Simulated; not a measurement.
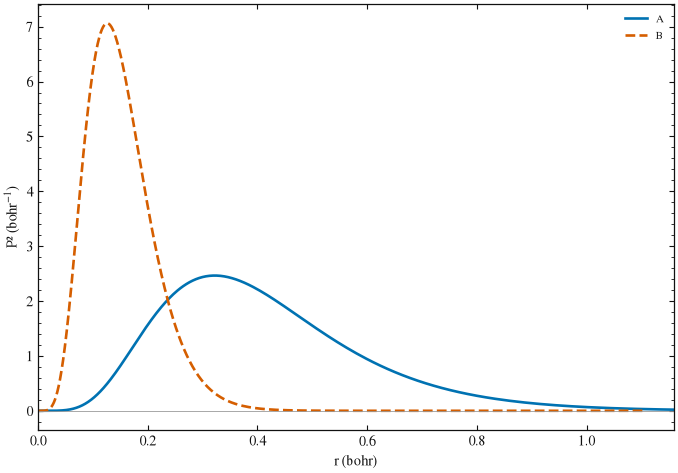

Two nuclei with the same 36 electrons, [Kr], were computed: Mo⁶⁺; Po⁴⁸⁺. Level of theory: scalar-relativistic Kohn-Sham, PBE, spin-polarised, spherical densities, finite nucleus. Computed with the in-house radial solver.

The plot shows P² of the 3d up orbital in both runs (large components where relativistic).

Q: Assign A and B.

Answer: A is Mo⁶⁺ (⟨r⟩ = 0.414 bohr, eigenvalue −306.8 eV); B is Po⁴⁸⁺ (⟨r⟩ = 0.152 bohr, eigenvalue −5069 eV). The larger nuclear charge pulls the orbital in.

Time and hardware: of two timed runs behind this, the shorter took 0.24 s of wall time and the longer 0.25 s, on one thread (processor not recorded).
